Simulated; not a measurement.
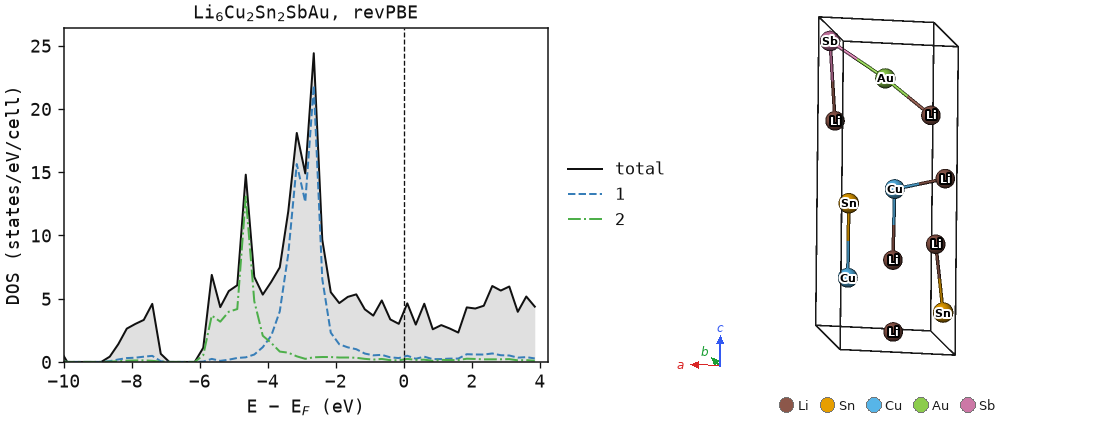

Density of states, beside the structure. Energies are counted from the Fermi level. The partial curves are projected on Löwdin-orthogonalised atomic shells; they sum to less than the total at higher energies, where shells without a projector contribute.

Structure: Li₆Cu₂Sn₂SbAu (interface cell), 12 atoms in the cell.

Level of theory: DFT with revPBE, PAW plane waves, no spin polarisation, 5×5×2 k mesh, 420 eV cutoff.

> Assign each number in the legend. The candidates: Au, Cu.

1 is Cu; 2 is Au.

> What is the density of states at the Fermi level?

It is a metal. The density of states at the Fermi level is about 3.8 per eV and cell (mean within 0.25 eV), or 0.32 per atom.

The atoms aren't at rest in this cell (largest force 6.6 eV/Å), so the relaxed material can differ. Spin-orbit coupling is left out, which matters for Au.

Cost: the run behind this (12 atoms in its input) took 2.4 min of wall time on 2 threads (processor not recorded). The program was a development build.
